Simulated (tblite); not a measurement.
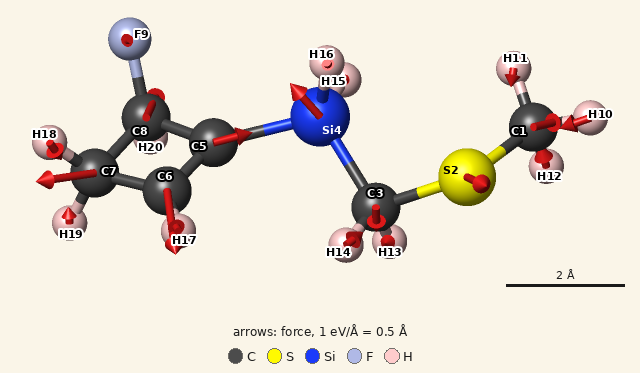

Starting geometry of C6H11FSSi with the computed forces as red arrows. A ball-and-stick model, seen at a tilt.

Method: GFN2-xTB geometry optimisation, gas phase (tblite 0.8.0). 

> Is this structure relaxed? If not, where do the atoms go?

It isn't relaxed: the largest force vector, on C6, is 3.29 eV/Å. The final displacements have little in common with the starting forces (cosine between the two patterns 0.09). The largest move after the best rigid fit is that of H17, 0.87 Å. Largest moves by element: H 0.87 Å, F 0.49 Å, C 0.48 Å, S 0.40 Å, Si 0.14 Å. Near-neighbour distances that change, for instance: C7–C8 1.488 → 1.547 Å, C3–Si4 1.860 → 1.906 Å, C1–H10 1.122 → 1.085 Å, C7–H18 1.126 → 1.089 Å. Among the angles between lasting bonds that change: C1–S2–C3 115.4° → 100.6°, C5–Si4–H16 104.6° → 111.5°, C7–C8–H20 109.6° → 115.8°. Among other motions, torsion angles change about Si4–C5 by about 30°. The energy falls by 15.1 kcal/mol in 161 geometry steps. Cost: 1.3 s on 1 thread of Arm Neoverse V2 (shared host).
